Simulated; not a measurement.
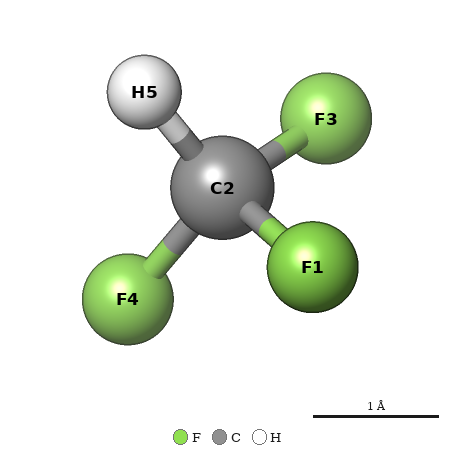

Figure made from data computed with an electronic-structure code.

The view is orthographic, and the bar gives the scale. Charge +1, doublet. Geometry: the geometry of the neutral molecule.

Give an XYZ file in the frame of the picture: x to the right, y up, z towards the viewer, origin at the mean of the atomic positions.

```xyz
5
CHF3
F    0.69  -0.59   0.95
C   -0.03   0.04   0.03
F    0.80   0.60  -0.86
F   -0.79  -0.85  -0.61
H   -0.66   0.81   0.49
```

Time and hardware: a run of the PBE-D4/def2-TZVPP calculation behind this (5 atoms in its input) took 3.6 s of wall time on 4 threads of Arm Neoverse V2. The host was shared, so the time is rough. The program was a development build.
